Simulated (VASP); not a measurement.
# CuPd2F under several levels and settings, part 3 of 4

Several runs on CuPd2F, each with its own level, job or cell. The cell is generated by rule, not measured, and may not be a known phase.

VASP 6.6.1, plane waves and PAW; the level of theory is named at each step.

Still holding for the runs below: The k-mesh is coarse for a metal.

So far, pressure (GPa): step 2 (rough relaxation of the start cell) 0.221; step 3 (second relaxation) 0.230; step 4 (reference run) 0.335.

## Step 5: Total energy, forces and stress (rev-vdW-DF2 + U, through ASE)

This step: rev-vdW-DF2, DFT+U (Cu d 6 eV, Pd d 3.5 eV), spin-polarised from a ferromagnetic start (one magnetic atom a cell); plane waves and PAW (Cu, Pd, F); invented cell (VASP 6.6.1).

A single point gives energy, forces and stress at these settings. rev-vdW-DF2 revises the exchange of vdW-DF2 for solids. LUSE_VDW switches on a nonlocal correlation term for dispersion. A Hubbard U penalises fractional filling of the localised shell, which semilocal functionals favour.

Input file run.py:

```python
import numpy as np
from ase.calculators.vasp import Vasp
from ase import Atoms
from ase.dft.bandgap import bandgap

atoms = Atoms(['Cu', 'Pd', 'Pd', 'F'],
              cell=[[4.56476561, 0.0, 0.0], [-2.2823828, 3.95320298, 0.0], [-0.0, 0.0, 3.74109621]],
              scaled_positions=[[0.0, 0.0, 0.5], [0.33333333, 0.66666667, 0.0], [0.66666667, 0.33333333, 0.0], [0.0, 0.0, 0.0]],
              pbc=True)

calc = Vasp(
    pp='PBE',
    prec='Accurate',
    encut=520,
    ediff=1e-06,
    nelm=100,
    ismear=0,
    sigma=0.05,
    lreal=False,
    algo='Normal',
    gga='MK',
    aggac=0.0,
    luse_vdw=True,
    param1=0.1234,
    param2=0.711357,
    zab_vdw=-1.8867,
    lasph=True,
    nbands=27,
    ispin=2,
    ldau=True,
    ldautype=4,
    ldaul=[2, 2, -1],
    ldauu=[6.0, 3.5, 0.0],
    ldauj=[0.5, 0.9, 0.0],
    ldauprint=1,
    lmaxmix=4,
    lorbit=11,
    lwave=False,
    lcharg=False,
    kpar=2,
    isif=2,
    pp_version='64',
    setups={'Cu': '', 'Pd': '', 'F': ''},
    kpts=(7, 7, 7),
    gamma=True,
    txt='vasp.out',
    magmom=[0.6, 0.0, 0.0, 0.0],
)
atoms.calc = calc

print("energy (eV):", round(atoms.get_potential_energy(), 6))
print("Fermi level (eV):", round(calc.get_fermi_level(), 4))
print("forces (eV/A):")
print(np.round(atoms.get_forces(), 4))
print("stress (GPa, Voigt, tension positive):", np.round(atoms.get_stress() * 160.21766, 3))
print("magnetic moment (muB):", round(atoms.get_magnetic_moment(), 3))
gap, p1, p2 = bandgap(calc, direct=False)
print("gap on the mesh (eV):", round(gap, 4))
```

PAW data sets: Cu, Pd and F (PBE family, release 64).

Started as:

```bash
export ASE_VASP_COMMAND="mpirun -np 2 vasp_std"
python run.py
```

What it wrote:

```text
energy (eV): -1.401631
Fermi level (eV): 3.921
forces (eV/A):
[[-0.  0.  0.]
 [-0.  0. -0.]
 [ 0.  0.  0.]
 [ 0.  0.  0.]]
stress (GPa, Voigt, tension positive): [ 2.988  2.988  3.936 -0.     0.     0.   ]
magnetic moment (muB): 0.733
gap on the mesh (eV): 0.0
```

It took 2.3 min on 2 MPI ranks of Intel Xeon Platinum 8259CL at 2.50GHz (Skylake/Cascade Lake), shared host; peak memory 0.97 GiB; 4.6 min of CPU time.

The INCAR that ASE wrote:

```
AGGAC = 0.000000
ENCUT = 520.000000
PARAM1 = 0.123400
PARAM2 = 0.711357
SIGMA = 0.050000
ZAB_VDW = -1.886700
EDIFF = 1.00e-06
ALGO = Normal
GGA = MK
PREC = Accurate
ISIF = 2
ISMEAR = 0
ISPIN = 2
KPAR = 2
LDAUPRINT = 1
LDAUTYPE = 4
LMAXMIX = 4
LORBIT = 11
NBANDS = 27
NELM = 100
LDAUL = 2 2 -1
MAGMOM = 1*0.6000 3*0.0000
LDAUU = 6.0 3.5 0.0
LDAUJ = 0.5 0.9 0.0
LASPH = .TRUE.
LCHARG = .FALSE.
LDAU = .TRUE.
LUSE_VDW = .TRUE.
LWAVE = .FALSE.
LREAL = .FALSE.
```

The KPOINTS that ASE wrote:

```
KPOINTS created by Atomic Simulation Environment
0
Gamma
7 7 7
0 0 0
```

vasp.out:

```text
[banner, memory and clock lines left out]
running    2 mpi-ranks, on    1 nodes
 distrk:  each k-point on    1 cores,    2 groups
 distr:  one band on    1 cores,    1 groups

 POSCAR found type information on POSCAR CuPdF
 POSCAR found :  3 types and       4 ions
|                                                                             |
|               ----> ADVICE to this user running VASP <----                  |
|                                                                             |
|     You have switched on vdW-DFT.                                           |
|     This routine was written and supplied by Jiri Klimes. We recommend      |
|     that you carefully read and cite the following publications:            |
|       J. Klimes, D.R. Bowler, A. Michelides                                 |
|          J. Phys.: Cond Matt. 22 022201 (2010)                              |
|       J. Klimes, D.R. Bowler, A. Michelides                                 |
|          Phys. Rev. B. 83, 195131 (2011)                                    |
|     and references therein.                                                 |
|                                                                             |

|                                                                             |
|               ----> ADVICE to this user running VASP <----                  |
|                                                                             |
|     You enforced a specific xc type in the INCAR file but a different       |
|     [... a line on the potential file left out ...]
|     I HOPE YOU KNOW WHAT YOU ARE DOING!                                     |
|                                                                             |

 LDA part: xc-table for (Slater+PW92), standard interpolation
 POSCAR, INCAR and KPOINTS ok, starting setup
 FFT: planning ... GRIDC
 FFT: planning ... GRID_SOFT
 FFT: planning ... GRID
 WAVECAR not read
 entering main loop
       N       E                     dE             d eps       ncg     rms          rms(c)
DAV:   1     0.319581911556E+03    0.31958E+03   -0.17821E+04  3464   0.165E+03
DAV:   2     0.239311050205E+02   -0.29565E+03   -0.27526E+03  3682   0.360E+02
DAV:   3    -0.130064338709E+01   -0.25232E+02   -0.24164E+02  3853   0.114E+02
DAV:   4    -0.193124584959E+01   -0.63060E+00   -0.62858E+00  3860   0.170E+01
DAV:   5    -0.194979969199E+01   -0.18554E-01   -0.18552E-01  4522   0.307E+00    0.865E+00
DAV:   6    -0.218306199214E+01   -0.23326E+00   -0.16017E+01  4183   0.114E+02    0.790E+00
DAV:   7    -0.137237767707E+01    0.81068E+00   -0.30799E+00  4217   0.490E+01    0.303E+00
DAV:   8    -0.135862799699E+01    0.13750E-01   -0.35473E-01  4875   0.131E+01    0.178E+00
DAV:   9    -0.137985987652E+01   -0.21232E-01   -0.82196E-02  4895   0.413E+00    0.993E-01
DAV:  10    -0.139619650684E+01   -0.16337E-01   -0.46506E-02  4546   0.491E+00    0.808E-01
DAV:  11    -0.139936704238E+01   -0.31705E-02   -0.45534E-03  4737   0.926E-01    0.708E-01
DAV:  12    -0.140224298637E+01   -0.28759E-02   -0.19194E-02  4441   0.313E+00    0.271E-01
DAV:  13    -0.140250720753E+01   -0.26422E-03   -0.23756E-03  4991   0.628E-01    0.107E-01
DAV:  14    -0.140255365665E+01   -0.46449E-04   -0.28527E-04  5052   0.401E-01    0.768E-02
DAV:  15    -0.140267912597E+01   -0.12547E-03   -0.19334E-04  4659   0.257E-01    0.269E-02
DAV:  16    -0.140268875054E+01   -0.96246E-05   -0.54000E-05  5160   0.249E-01    0.148E-02
DAV:  17    -0.140268912041E+01   -0.36987E-06   -0.13120E-05  5107   0.771E-02    0.491E-03
DAV:  18    -0.140268899685E+01    0.12356E-06   -0.62836E-07  1797   0.178E-02
   1 F= -.14026890E+01 E0= -.14016307E+01  d E =-.211657E-02  mag=     0.7318
```

OUTCAR, selected parts (step 5):

```text
   k-points           NKPTS =     32   k-points in BZ     NKDIM =     32   number of bands    NBANDS=     27

   NELECT =      38.0000    total number of electrons

atom =   1  type =  1  l = 2

 onsite density matrix

spin component  1

  0.9543  0.0000 -0.0000 -0.0000  0.0000
  0.0000  0.9698 -0.0000  0.0000  0.0000
 -0.0000 -0.0000  0.9032 -0.0000 -0.0000
 -0.0000  0.0000 -0.0000  0.9698 -0.0000
  0.0000  0.0000 -0.0000 -0.0000  0.9543

spin component  2

  0.9547  0.0000 -0.0000 -0.0000  0.0000
  0.0000  0.9696 -0.0000  0.0000  0.0000
 -0.0000 -0.0000  0.8933 -0.0000 -0.0000
 -0.0000  0.0000 -0.0000  0.9696 -0.0000
  0.0000  0.0000 -0.0000 -0.0000  0.9547

 occupancies and eigenvectors

  o =  0.8933  v =  0.0000  0.0000  0.0000  0.0000  0.0000 -0.0000  0.0000 -1.0000 -0.0000 -0.0000      0.0000  0.0000  0.0000  0.0000  0.0000  0.0000  0.0000  0.0000  0.0000  0.0000
  o =  0.9032  v = -0.0000 -0.0000 -1.0000 -0.0000 -0.0000  0.0000  0.0000  0.0000  0.0000  0.0000      0.0000  0.0000  0.0000  0.0000  0.0000  0.0000  0.0000  0.0000  0.0000  0.0000
  o =  0.9543  v =  0.9592  0.0000 -0.0000 -0.0000 -0.2827  0.0000  0.0000  0.0000  0.0000  0.0000      0.0000  0.0000  0.0000  0.0000  0.0000  0.0000  0.0000  0.0000  0.0000  0.0000
  o =  0.9543  v = -0.2827  0.0000  0.0000 -0.0000 -0.9592  0.0000  0.0000  0.0000  0.0000  0.0000      0.0000  0.0000  0.0000  0.0000  0.0000  0.0000  0.0000  0.0000  0.0000  0.0000
  o =  0.9547  v =  0.0000  0.0000  0.0000  0.0000  0.0000  0.9955  0.0000 -0.0000  0.0000 -0.0951      0.0000  0.0000  0.0000  0.0000  0.0000  0.0000  0.0000  0.0000  0.0000  0.0000
  o =  0.9547  v =  0.0000  0.0000  0.0000  0.0000  0.0000 -0.0951  0.0000  0.0000 -0.0000 -0.9955      0.0000  0.0000  0.0000  0.0000  0.0000  0.0000  0.0000  0.0000  0.0000  0.0000
  o =  0.9696  v =  0.0000  0.0000  0.0000  0.0000  0.0000 -0.0000 -0.7468 -0.0000  0.6650 -0.0000      0.0000  0.0000  0.0000  0.0000  0.0000  0.0000  0.0000  0.0000  0.0000  0.0000
  o =  0.9696  v =  0.0000  0.0000  0.0000  0.0000  0.0000 -0.0000 -0.6650 -0.0000 -0.7468 -0.0000      0.0000  0.0000  0.0000  0.0000  0.0000  0.0000  0.0000  0.0000  0.0000  0.0000
  o =  0.9698  v = -0.0000 -0.7468  0.0000  0.6650 -0.0000  0.0000  0.0000  0.0000  0.0000  0.0000      0.0000  0.0000  0.0000  0.0000  0.0000  0.0000  0.0000  0.0000  0.0000  0.0000
  o =  0.9698  v = -0.0000 -0.6650  0.0000 -0.7468 -0.0000  0.0000  0.0000  0.0000  0.0000  0.0000      0.0000  0.0000  0.0000  0.0000  0.0000  0.0000  0.0000  0.0000  0.0000  0.0000

atom =   2  type =  2  l = 2

 onsite density matrix

spin component  1

  0.9357 -0.0000 -0.0000  0.0000  0.0000
 -0.0000  0.9361  0.0000  0.0000  0.0000
 -0.0000  0.0000  0.9247  0.0000 -0.0000
  0.0000  0.0000  0.0000  0.9361 -0.0000
  0.0000  0.0000 -0.0000 -0.0000  0.9357

spin component  2

  0.7820  0.0000 -0.0000  0.0000  0.0000
  0.0000  0.9280 -0.0000  0.0000  0.0000
 -0.0000 -0.0000  0.8325  0.0000 -0.0000
  0.0000  0.0000  0.0000  0.9280  0.0000
  0.0000  0.0000 -0.0000  0.0000  0.7820

 occupancies and eigenvectors

  o =  0.7820  v =  0.0000  0.0000  0.0000  0.0000  0.0000  0.9984  0.0000  0.0000  0.0000 -0.0573      0.0000  0.0000  0.0000  0.0000  0.0000  0.0000  0.0000  0.0000  0.0000  0.0000
  o =  0.7820  v =  0.0000  0.0000  0.0000  0.0000  0.0000 -0.0573  0.0000 -0.0000  0.0000 -0.9984      0.0000  0.0000  0.0000  0.0000  0.0000  0.0000  0.0000  0.0000  0.0000  0.0000
  o =  0.8325  v =  0.0000  0.0000  0.0000  0.0000  0.0000 -0.0000 -0.0000  1.0000 -0.0000 -0.0000      0.0000  0.0000  0.0000  0.0000  0.0000  0.0000  0.0000  0.0000  0.0000  0.0000
  o =  0.9247  v =  0.0000  0.0000  1.0000 -0.0000  0.0000  0.0000  0.0000  0.0000  0.0000  0.0000      0.0000  0.0000  0.0000  0.0000  0.0000  0.0000  0.0000  0.0000  0.0000  0.0000
  o =  0.9280  v =  0.0000  0.0000  0.0000  0.0000  0.0000  0.0000 -0.7468 -0.0000  0.6650 -0.0000      0.0000  0.0000  0.0000  0.0000  0.0000  0.0000  0.0000  0.0000  0.0000  0.0000
[...]
-0.0000  0.0000  0.9247  0.0000 -0.0000
  0.0000  0.0000  0.0000  0.9361  0.0000
  0.0000  0.0000 -0.0000  0.0000  0.9357

spin component  2

  0.7820  0.0000 -0.0000  0.0000  0.0000
  0.0000  0.9280  0.0000  0.0000  0.0000
 -0.0000  0.0000  0.8325  0.0000 -0.0000
  0.0000  0.0000  0.0000  0.9280  0.0000
  0.0000  0.0000 -0.0000  0.0000  0.7820

 occupancies and eigenvectors

  o =  0.7820  v =  0.0000  0.0000  0.0000  0.0000  0.0000  0.9974  0.0000  0.0000 -0.0000 -0.0722      0.0000  0.0000  0.0000  0.0000  0.0000  0.0000  0.0000  0.0000  0.0000  0.0000
  o =  0.7820  v =  0.0000  0.0000  0.0000  0.0000  0.0000 -0.0722  0.0000 -0.0000 -0.0000 -0.9974      0.0000  0.0000  0.0000  0.0000  0.0000  0.0000  0.0000  0.0000  0.0000  0.0000
  o =  0.8325  v =  0.0000  0.0000  0.0000  0.0000  0.0000 -0.0000 -0.0000  1.0000 -0.0000 -0.0000      0.0000  0.0000  0.0000  0.0000  0.0000  0.0000  0.0000  0.0000  0.0000  0.0000
  o =  0.9247  v =  0.0000 -0.0000  1.0000 -0.0000  0.0000  0.0000  0.0000  0.0000  0.0000  0.0000      0.0000  0.0000  0.0000  0.0000  0.0000  0.0000  0.0000  0.0000  0.0000  0.0000
  o =  0.9280  v =  0.0000  0.0000  0.0000  0.0000  0.0000  0.0000 -0.7468 -0.0000  0.6650 -0.0000      0.0000  0.0000  0.0000  0.0000  0.0000  0.0000  0.0000  0.0000  0.0000  0.0000
  o =  0.9280  v =  0.0000  0.0000  0.0000  0.0000  0.0000  0.0000  0.6650  0.0000  0.7468  0.0000      0.0000  0.0000  0.0000  0.0000  0.0000  0.0000  0.0000  0.0000  0.0000  0.0000
  o =  0.9357  v =  0.9950  0.0000 -0.0000 -0.0000 -0.1002  0.0000  0.0000  0.0000  0.0000  0.0000      0.0000  0.0000  0.0000  0.0000  0.0000  0.0000  0.0000  0.0000  0.0000  0.0000
  o =  0.9357  v =  0.1002 -0.0000 -0.0000 -0.0000  0.9950  0.0000  0.0000  0.0000  0.0000  0.0000      0.0000  0.0000  0.0000  0.0000  0.0000  0.0000  0.0000  0.0000  0.0000  0.0000
  o =  0.9361  v = -0.0000  0.7468  0.0000 -0.6650  0.0000  0.0000  0.0000  0.0000  0.0000  0.0000      0.0000  0.0000  0.0000  0.0000  0.0000  0.0000  0.0000  0.0000  0.0000  0.0000
  o =  0.9361  v =  0.0000  0.6650  0.0000  0.7468  0.0000  0.0000  0.0000  0.0000  0.0000  0.0000      0.0000  0.0000  0.0000  0.0000  0.0000  0.0000  0.0000  0.0000  0.0000  0.0000

 E-fermi :   3.9210

 spin component 1
 k-point     1 :       0.0000    0.0000    0.0000
  band No.  band energies     occupation
    ...
     16       2.7044      1.00000
     17       2.7802      1.00000
     18       2.7802      1.00000
     19       3.1290      1.00000
     20       3.1290      1.00000
     21      10.7079      0.00000
     22      10.7079      0.00000
     23      10.9781      0.00000
     24      11.7723      0.00000
     25      11.8786      0.00000
    ...

 k-point     2 :       0.1429   -0.0000    0.0000
  band No.  band energies     occupation
    ...
     16       2.6838      1.00000
     17       2.6953      1.00000
     18       2.8542      1.00000
     19       3.0450      1.00000
     20       3.1463      1.00000
     21       9.0261      0.00000
     22       9.9305      0.00000
     23      10.5671      0.00000
     24      12.0339      0.00000
     25      12.8200      0.00000
    ...

Total vdW correction in eV:      7.9613742

  Total       -1.2589722     -1.2589722     -1.6583187     -0.0000000      0.0000000     -0.0000000
  in kB      -29.8785998    -29.8785998    -39.3561053     -0.0000000      0.0000000     -0.0000000
  external PRESSURE =     -33.0377683 kB  Pullay stress =       0.0000000 kB

 POSITION                                       TOTAL-FORCE (eV/Angst)
 -----------------------------------------------------------------------------------
      0.00000      0.00000      1.87055        -0.000000      0.000000      0.000000
     -0.00000      2.63547      0.00000        -0.000000      0.000000     -0.000000
      2.28238      1.31773      0.00000         0.000000      0.000000      0.000000
      0.00000      0.00000      0.00000         0.000000      0.000000      0.000000
 -----------------------------------------------------------------------------------
    total drift:                                0.000000      0.000000     -0.000000

  FREE ENERGIE OF THE ION-ELECTRON SYSTEM (eV)
  ---------------------------------------------------
  free  energy   TOTEN  =        -1.4026889969 eV

  energy  without entropy=       -1.4005724274  energy(sigma->0) =       -1.40163071

Total vdW correction in eV:      7.9613937

 magnetization (x)
# of ion       s       p       d       tot
------------------------------------------
    1        0.003  -0.002   0.009   0.010
    2       -0.007  -0.000   0.413   0.406
    3       -0.007  -0.000   0.413   0.406
    4        0.002  -0.000   0.000   0.002
--------------------------------------------------
tot         -0.010  -0.002   0.835   0.823

[... 3 parts as in an earlier step ...]

[... 18 further parts left out ...]
```

The magnetic state follows from one typed start and may not be the lowest. The PAW data sets were made with PBE, which is usual practice but a small mismatch for other functionals. At this level the cell is under a tension of 3.3 GPa, so at these settings it is away from equilibrium.

Numbers from this step:

```
SCF cycles                                        : 18
bands                                             : 27
free energy (TOTEN)                               : -1.403 eV
energy at zero smearing                           : -1.402 eV
Fermi energy                                      : 3.921 eV
pressure                                          : -3.304 GPa
moment of the cell, from the last line of the log : 0.7318 μB
```

Spin moment in the PAW sphere by atom:

```tsv
atom	spin moment in the PAW sphere (μB)
Cu1	0.010
Pd2	0.406
Pd3	0.406
F4	0.002
```

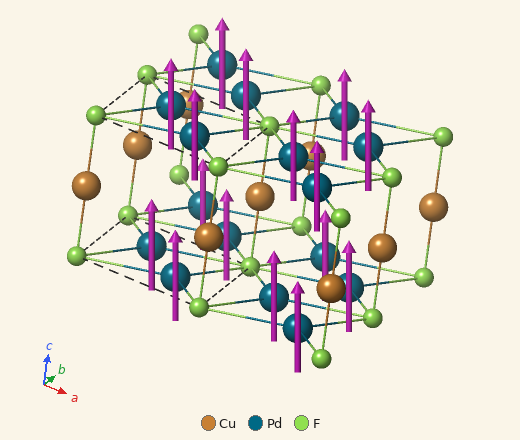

Spin moment in the PAW sphere as arrows, the longest 0.406 μB. Up and down stand for the sign. Arrows give size and sign along the axis of quantisation, drawn up and down the page. 2×2×1 cells are drawn. Some periodic images of atoms are drawn too.

The pressure is -3.30 GPa and the largest force 0.000 eV/Å, so the cell is not at a minimum at these settings.

[end of part 3 of 4]

[Lines on the potential files, build, host, timing and source positions are cut from VASP's logs without a mark.]

[Logs are printed without paths, hosts, clocks, repeated set-up lines and the standing remarks that a program may print on its own settings, such as how far it seeks lower states.]

[Hosts, paths, dates, database ids (printed as entryN), source tags and the programs' standing remarks are cut or masked in the printed files.]

[A measured line is paired with the nearest computed mode of its activity, which favours agreement.]

[In band tables of VASP the shares of atoms and orbitals are scaled to a sum of 1 inside the atoms' spheres.]
